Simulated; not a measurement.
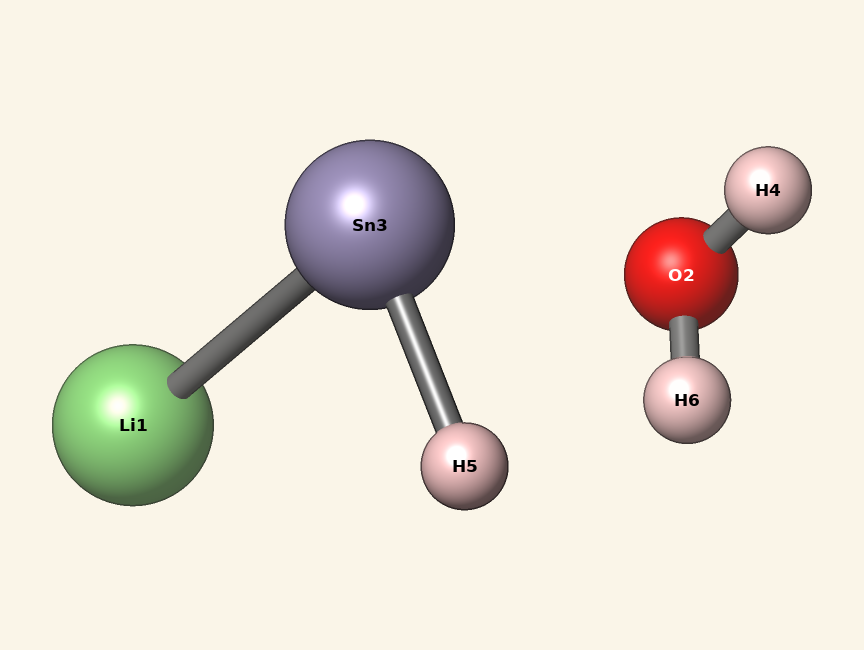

Numbered structure. Computed geometry: PBE-D4/def2-SVP optimisation. No frequency run is at hand to confirm it as a minimum.

Give these bond angles: H4–O2–H6, Li1–Sn3–H5.

```tsv
angle	degrees
H4–O2–H6	102.9
Li1–Sn3–H5	87.0
```

Timing: the calculation behind this (6 atoms in its input) took 57 s (wall time) on 2 threads of AMD EPYC 7B13. The host was shared, and the program was a development build.
